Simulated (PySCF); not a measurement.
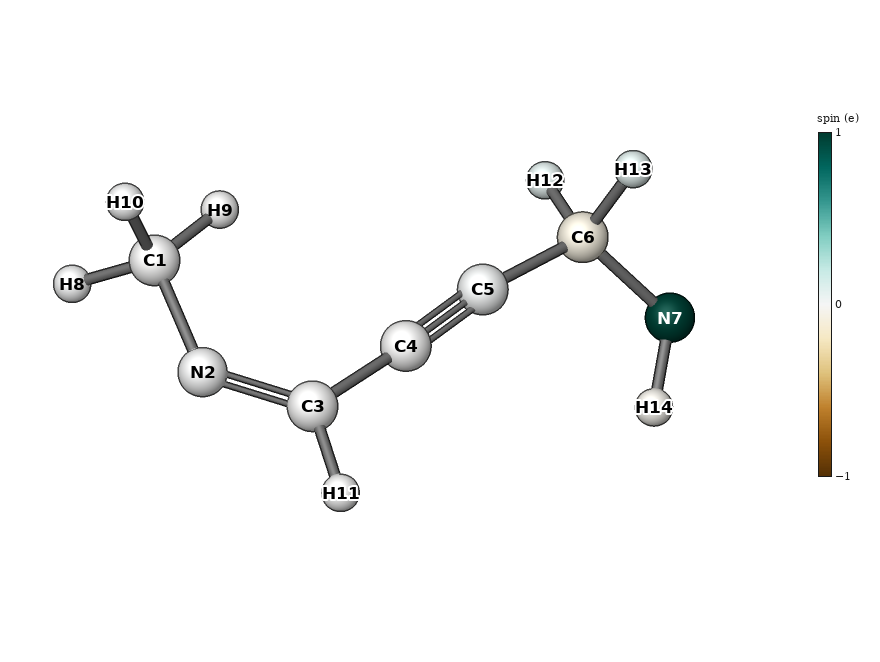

Atoms are coloured by their Mulliken spin populations. Charge 0, doublet. The computed structure is the end point of a GFN2-xTB optimisation. No frequency run is at hand to confirm it as a minimum. Properties computed with UKS B3LYP, pcH-1 on C H N, non-relativistic (PySCF 2.14.0).

Give the Mulliken spin populations atom by atom.

```json
{"atom": "C1", "value (e)": "0.00"}
{"atom": "N2", "value (e)": "0.00"}
{"atom": "C3", "value (e)": "0.00"}
{"atom": "C4", "value (e)": "0.00"}
{"atom": "C5", "value (e)": "0.01"}
{"atom": "C6", "value (e)": "−0.08"}
{"atom": "N7", "value (e)": "0.97"}
{"atom": "H8", "value (e)": "0.00"}
{"atom": "H9", "value (e)": "0.00"}
{"atom": "H10", "value (e)": "0.00"}
{"atom": "H11", "value (e)": "0.00"}
{"atom": "H12", "value (e)": "0.07"}
{"atom": "H13", "value (e)": "0.07"}
{"atom": "H14", "value (e)": "−0.03"}
```

Mulliken values depend strongly on the basis set.

Cost: the PySCF run behind this (14 atoms in its input) took 45 s (wall time) on one thread of Arm Neoverse V1, with a peak memory of 0.92 GiB. The host was shared with other jobs, which can slow a run.
